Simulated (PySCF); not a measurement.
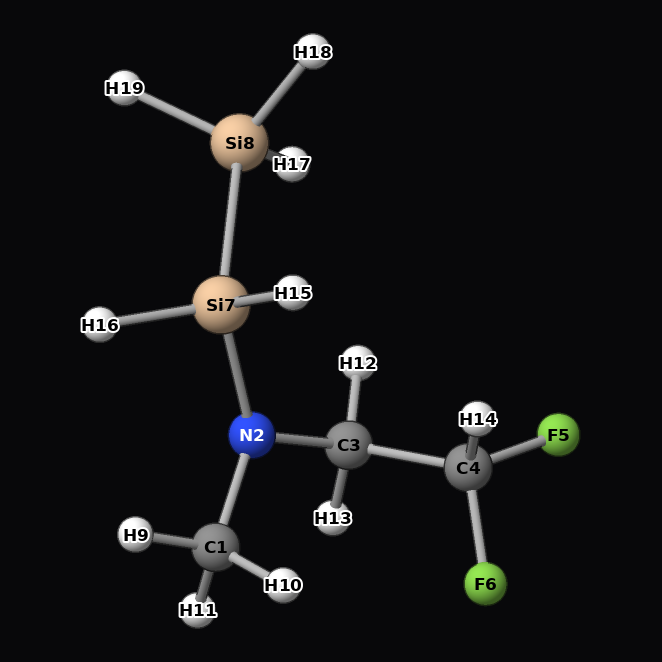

The questions are on ESP-fitted charges. The geometry was computed by an optimisation with GFN2-xTB. No frequency run is at hand to confirm it as a minimum. Level of theory: PBE0/pcSseg-1, gas phase (PySCF 2.14.0).

Which atom carries the highest charge (most positive or least negative)?

C4 (0.52 e).

And the lowest?

C1 (−0.38 e).

List the ESP-fitted charges.

```csv
atom,value (e)
C1,−0.38
N2,−0.28
C3,−0.20
C4,0.52
F5,−0.27
F6,−0.25
Si7,0.42
Si8,0.11
H9,0.16
H10,0.14
H11,0.15
H12,0.08
H13,0.14
H14,0.04
H15,−0.12
H16,−0.10
H17,−0.04
H18,−0.06
H19,−0.05
```

The geometry is semi-empirical. Around Si such bond lengths and angles can be off by a tenth of an ångström or more and by several degrees, and values that hang on the shape move with them.

The PBE0/pcSseg-1 NMR shielding run behind this (19 atoms in its input) needed 58 s on one thread of Arm Neoverse N1, with a peak memory of 0.93 GiB. The host was shared with other jobs.
